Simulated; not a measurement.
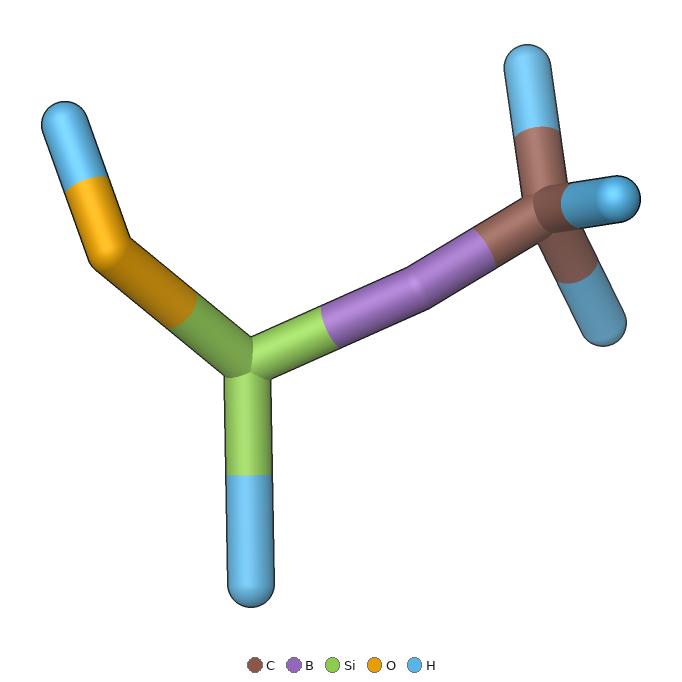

The structure as it stands in the input.

Input:

```yaml
crystal:
  periodic: [false, false, false]
  atoms:
    - {symbol: C, position_ang: [-0.189645, 0.779848, -0.999774]}
    - {symbol: B, position_ang: [0.272639, 0.115131, -0.246535]}
    - {symbol: Si, position_ang: [0.159402, -0.990950, 0.572018]}
    - {symbol: O, position_ang: [0.290407, -0.370693, 1.931858]}
    - {symbol: H, position_ang: [-0.286027, -0.030344, -1.807523]}
    - {symbol: H, position_ang: [-1.255190, 1.196199, -0.751921]}
    - {symbol: H, position_ang: [0.587191, 1.519414, -1.134677]}
    - {symbol: H, position_ang: [0.992191, -2.206432, 0.067219]}
    - {symbol: H, position_ang: [-0.570968, -0.012172, 2.369336]}
basis:
  gaussian: {orbitals: def2-SVP}
hamiltonian: {xc: pbe, dispersion: d4}
relax: {f_tol: 0.03, max_steps: 250}
```

It was started with:

```sh
dft run in.yaml --threads 2 --pin off --events-out ev --progress --plain --max-ram 4352MiB
```

Result (its end):

```
mean field -11703.25636262 eV, -430.0867385742 hartree, gradient 1.0e-5 eV, S^2 0.000000; 2 other end points of the search recorded, 0 dependent functions left out
the calculation of the forces begins
reference -11703.25639737 eV, -430.0867398512 hartree; 19, 19 occupied and 66, 66 virtual orbitals, 941 factors
Total energy: -11703.41755741 eV, -430.0926623736 hartree
Atom 0 at    -0.252246     1.073366    -1.449134 Å, force    -0.006299    -0.003738    -0.000742 eV/Å
Atom 1 at     0.286505     0.167757    -0.337328 Å, force     0.000871    -0.001203    -0.000457 eV/Å
Atom 2 at     0.161995    -1.236417     0.938923 Å, force    -0.000823     0.005849     0.012709 eV/Å
Atom 3 at     0.377651    -0.888532     2.592610 Å, force    -0.019031     0.003606    -0.004020 eV/Å
Atom 4 at    -0.405189     0.392777    -2.323529 Å, force     0.004549     0.001580     0.005576 eV/Å
Atom 5 at    -1.252855     1.504076    -1.227977 Å, force    -0.001382     0.000126    -0.000885 eV/Å
Atom 6 at     0.440615     1.876696    -1.774343 Å, force     0.003046     0.000567    -0.001582 eV/Å
Atom 7 at     1.066225    -2.386754     0.590175 Å, force    -0.000838     0.002350     0.000167 eV/Å
Atom 8 at    -0.422701    -0.502968     2.990605 Å, force     0.019906    -0.009137    -0.010768 eV/Å
Dipole moment:    -0.386251     0.357551    -0.269137 e Å
```

Timing: the run behind this (9 atoms in its input) took 14 s (wall time) on 2 threads of Intel Xeon Platinum 8488C. The host was shared, so the time is rough. The program was a development build.
